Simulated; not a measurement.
A series of calculations on SiH₄SOF

Part 1: Relaxation

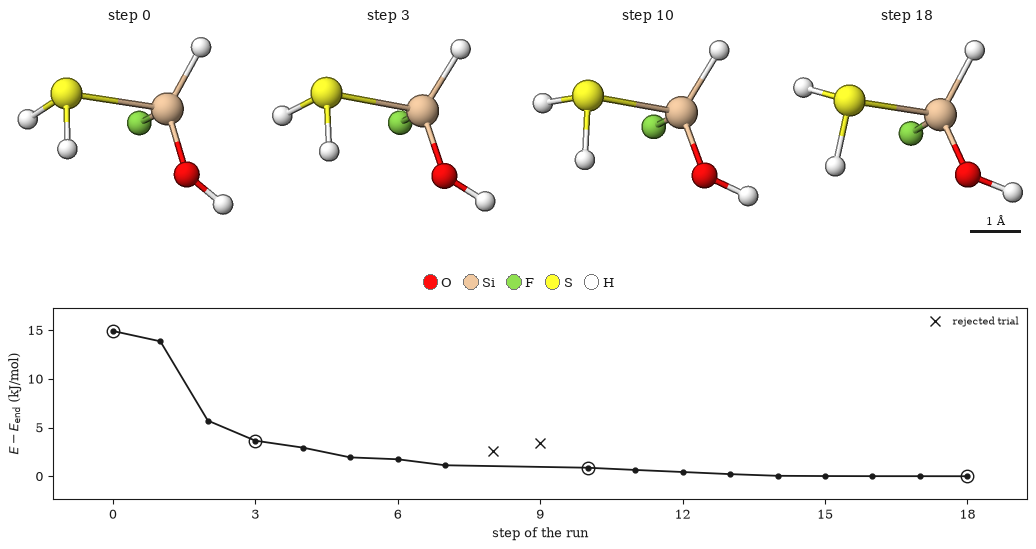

Frames of a relaxation of SiH₄SOF (charge +1), marked on the history of the run. The picture is a ball-and-stick view, seen from a free direction.

The run was meant to prepare an end point of a later path (inversion) calculation, from a guessed geometry; whether the relaxed structure still is that end point isn't judged here.

The calculation used an electronic-structure code, RKS LDA/6-31G*. Set-up: no spin polarisation; force threshold 0.015 eV/Å; at most 40 steps.

Describe the path.

Answer. The energy falls by 14.9 kJ/mol in 16 accepted moves (18 points after the start). Largest force component: 1.7 eV/Å at the start, 0.0072 eV/Å at the end. The line search rejected the trial steps at points 8, 9 of the run, counted from 0. The forces were under the threshold at step 14 (counted from 0), but the run went on from there. An H atom moves most after the best rigid fit: 0.67 Å. By element the largest moves are H 0.67 Å, S 0.26 Å, F 0.24 Å, Si 0.14 Å, O 0.14 Å. Near-neighbour distances that change, for instance: S–Si 2.346 → 2.279 Å, H–Si 1.432 → 1.481 Å, H–S 1.339 → 1.369 Å, O–Si 1.580 → 1.607 Å. Among the angles between lasting bonds that change: Si–O–H 133.7° → 125.4°, F–Si–S 98.0° → 103.6°, O–Si–H 125.6° → 120.8°. Among other motions, groups turn about S–Si by about 40°. Cost: 39 s on 1 thread of Arm Neoverse V1, with other jobs on the host, peak memory 0.14 GiB. From step 0 to 3: an H atom moves most (0.12 Å), energy −11.3 kJ/mol. From step 3 to 10: an H atom moves most (0.26 Å), energy −2.78 kJ/mol. From step 10 to 18: H atoms move most (0.33 Å), energy −0.87 kJ/mol.

| step | E − E(0), kJ/mol | largest force component, eV/Å | note |
| --- | --- | --- | --- |
| 0 | 0.00 | 1.6655 |  |
| 1 | -1.06 | 0.8198 |  |
| 2 | -9.20 | 0.5755 |  |
| 3 | -11.26 | 0.4006 |  |
| 4 | -11.97 | 0.4104 |  |
| 5 | -12.98 | 0.1659 |  |
| 6 | -13.17 | 0.1274 |  |
| 7 | -13.79 | 0.1363 |  |
| 8 | -12.31 | 0.8751 | rejected |
| 9 | -11.52 | 0.3622 | rejected |
| 10 | -14.04 | 0.0402 |  |
| 11 | -14.27 | 0.2545 |  |
| 12 | -14.48 | 0.1579 |  |
| 13 | -14.70 | 0.0968 |  |
| 14 | -14.87 | 0.0118 |  |
| 15 | -14.89 | 0.0673 |  |
| 16 | -14.90 | 0.0222 |  |
| 17 | -14.91 | 0.0156 |  |
| 18 | -14.91 | 0.0072 |  |

Part 2: Relaxation

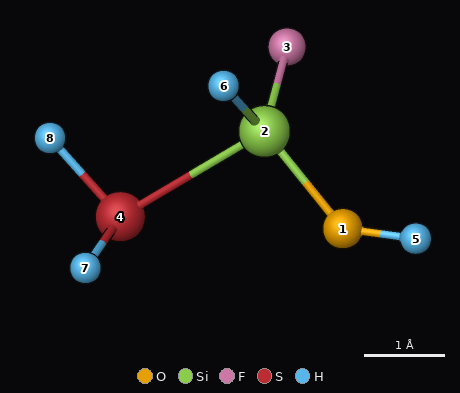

SiH4SOF (charge +1), before the relaxation. The picture is a ball-and-stick view, seen at a tilt.

The run was meant to prepare an end point of a later path (inversion) calculation, from a guessed geometry; whether the relaxed structure still is that end point isn't judged here.

These are results of an electronic-structure code, RKS LDA/6-31G*, not measurements.

The input:
```yaml
crystal:
  periodic: [false, false, false]
  atoms:
    - { symbol: O, position_ang: [0.04175, 1.13037, -0.93211] }
    - { symbol: Si, position_ang: [0.4533, 0.54739, 0.47776] }
    - { symbol: F, position_ang: [-0.69708, 0.72717, 1.5511] }
    - { symbol: S, position_ang: [0.05553, -1.70249, -0.056] }
    - { symbol: H, position_ang: [-0.02956, 2.01903, -1.28752] }
    - { symbol: H, position_ang: [1.76845, 0.57995, 1.04215] }
    - { symbol: H, position_ang: [1.21468, -1.93718, -0.68329] }
    - { symbol: H, position_ang: [0.48287, -2.2329, 1.09771] }
total_charge: 1
basis:
  gaussian: { orbitals: "6-31G*" }
hamiltonian:
  xc: lda
relax:
  f_tol: 0.015
  max_steps: 40
output:
  orbitals: {}
```

Command:
```bash
dft run input.yaml --threads 1 --pin off --max-ram 2048MiB --backend cpu --events-out ev --progress --plain --runs-dir out
```

What does the optimiser find from here?

Answer. The largest move after the best rigid fit is that of H7, 0.20 Å. Largest moves by element: H 0.20 Å, O 0.12 Å, Si 0.08 Å, S 0.08 Å, F 0.07 Å. Near-neighbour distances that change, for instance: Si2–S4 2.346 → 2.280 Å, Si2–H6 1.432 → 1.483 Å, S4–H7 1.339 → 1.368 Å, O1–Si2 1.580 → 1.603 Å. Among the angles between lasting bonds that change: Si2–O1–H5 133.7° → 127.0°, O1–Si2–F3 111.9° → 117.8°, O1–Si2–H6 125.6° → 119.9°. The energy falls by 0.129 eV in 11 geometry steps. Largest force component: 1.8 eV/Å at the start, 0.013 eV/Å at the end.

History of the run:

```tsv
step	E − E(0), eV	largest force component, eV/Å
0	0.0000	1.7785
1	-0.0515	0.3890
2	-0.1030	0.4257
3	-0.1131	0.3001
4	-0.1172	0.5304
5	-0.1273	0.1413
6	-0.1284	0.0170
7	-0.1286	0.0332
8	-0.1287	0.0424
9	-0.1288	0.0389
10	-0.1288	0.0165
11	-0.1289	0.0134
```

Final geometry:

```xyz
8

O     0.0948    1.0267   -0.9770
Si    0.3840    0.5268    0.5182
F    -0.7416    0.7515    1.6003
S     0.0237   -1.6659    0.0093
H     0.0839    1.9523   -1.2982
H     1.7425    0.6700    1.0958
H     1.0908   -1.8580   -0.8249
H     0.6119   -2.2720    1.0863
```

After the run, drawn alike:

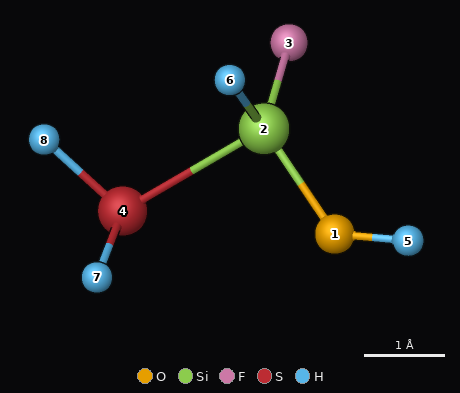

Part 3: Path

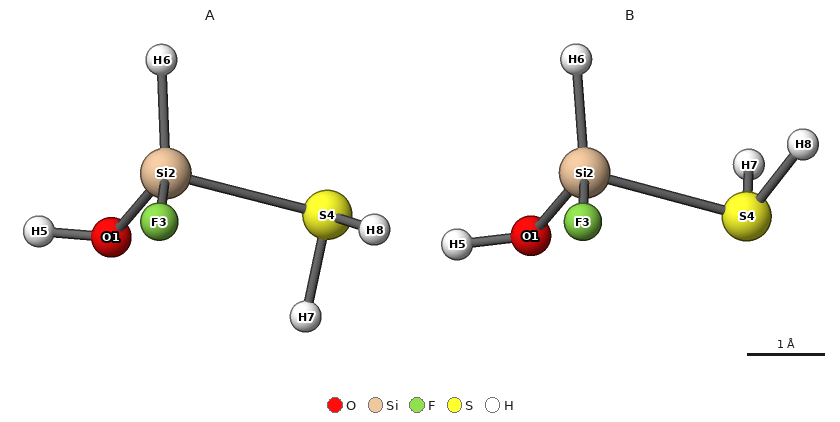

The two relaxed end points of a path for SiH4SOF (charge +1). A ball-and-stick model, seen from a free direction.

Method: RKS LDA/6-31G*.

Input
```yaml
crystal:
  periodic: [false, false, false]
  atoms:
    - { symbol: O, position_ang: [0.149308, 1.155327, -1.038504] }
    - { symbol: Si, position_ang: [0.317957, 0.535701, 0.435063] }
    - { symbol: F, position_ang: [-0.902635, 0.728612, 1.418494] }
    - { symbol: S, position_ang: [0.088608, -1.612288, -0.289754] }
    - { symbol: H, position_ang: [0.371731, 2.074957, -1.297348] }
    - { symbol: H, position_ang: [1.619872, 0.594845, 1.139338] }
    - { symbol: H, position_ang: [-0.983765, -1.345486, -1.098223] }
    - { symbol: H, position_ang: [-0.661075, -2.131667, 0.730944] }
total_charge: 1
basis:
  gaussian: { orbitals: "6-31G*" }
hamiltonian:
  xc: lda
neb:
  order_check: false
  images: 5
  f_tol: 0.03
  max_iterations: 60
  initial_path: idpp
  final_atoms:
    - { symbol: O, position_ang: [0.03822079, 1.28110561, -1.00953737] }
    - { symbol: Si, position_ang: [0.19805048, 0.57012412, 0.41808559] }
    - { symbol: F, position_ang: [-0.75004332, 1.04346259, 1.58659145] }
    - { symbol: S, position_ang: [-0.88698776, -1.32313765, -0.24139532] }
    - { symbol: H, position_ang: [0.32358608, 2.18615074, -1.25349171] }
    - { symbol: H, position_ang: [1.54680106, 0.20384783, 0.91461024] }
    - { symbol: H, position_ang: [0.02567515, -1.77089602, -1.15684316] }
    - { symbol: H, position_ang: [-0.49530146, -2.19065621, 0.74199027] }
```

Run as
```bash
dft run input.yaml --threads 1 --pin off --max-ram 2048MiB --backend cpu --events-out ev --progress --plain --runs-dir out
```

What barrier does the band find between them, and by what path?

The highest point, image 3, lies 0.68 eV above the start and 0.64 eV above the end; the end is at +0.04 eV relative to the start. The motion is an umbrella inversion at S4. No bond forms or breaks between the ends. Bond angles that change up to the highest image, for instance: Si2–S4–H7 94.8° → 125.0°, Si2–S4–H8 100.1° → 127.2°. The band converged in 13 iterations, with a climbing image at the top. At the top, the vibrational analysis gives one imaginary mode (598i cm⁻¹), as a transition state must have.

Energies of the converged images:

| image | path (Å) | E (eV) |
| --- | --- | --- |
| 0 | 0.00 | 0.000 |
| 1 | 0.47 | 0.024 |
| 2 | 0.94 | 0.255 |
| 3 | 1.42 | 0.680 |
| 4 | 1.79 | 0.360 |
| 5 | 2.17 | 0.089 |
| 6 | 2.55 | 0.040 |

The geometry at the top of the path:

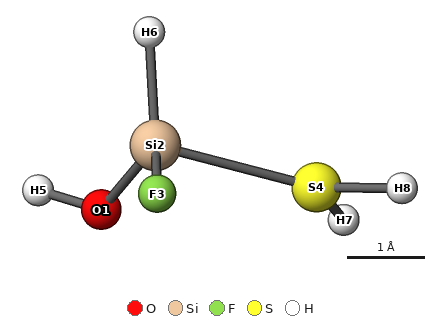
